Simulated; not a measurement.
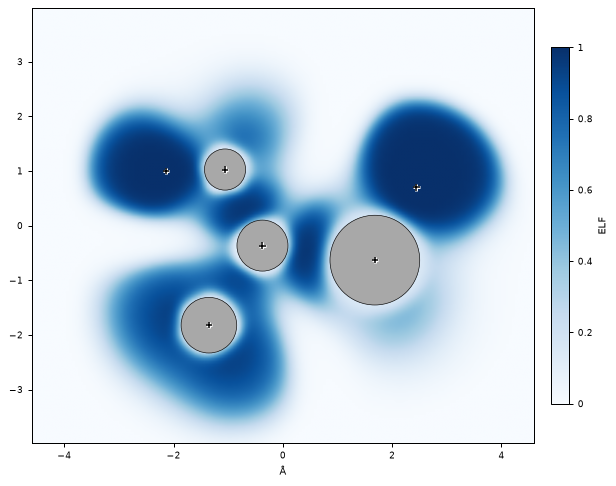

The electron localisation function on a plane through atoms (crosses mark nuclei in the plane; grey discs cover the cores).

Theory: RKS PBE0-D4/def2-TZVPP.

Candidates:
A. CH6BClGe (SMILES C[B](Cl)[GeH3])
B. CH3FGeO (SMILES [F][GeH]1[CH2][O]1)
C. C2H6Al2

Q: Which system is this?

A: Candidate A: CH6BClGe on the plane of atoms Cl3, B2 and Ge4, which holds C, B, Cl, Ge and H. C–B (1.55 Å): the ELF peaks at about 0.95 between the atoms: a shared electron pair. B–Cl (1.76 Å): the ELF peaks at about 0.90 between the atoms (a polar covalent bond).

Cost: 3 timed runs behind this (PBE0-D4/def2-TZVPP single point; inputs of 7 to 10 atoms) took 3.1 to 5.5 s of wall time each, on 2 to 4 threads of Arm Neoverse V1. The hosts were shared with other jobs. The program was a development build.
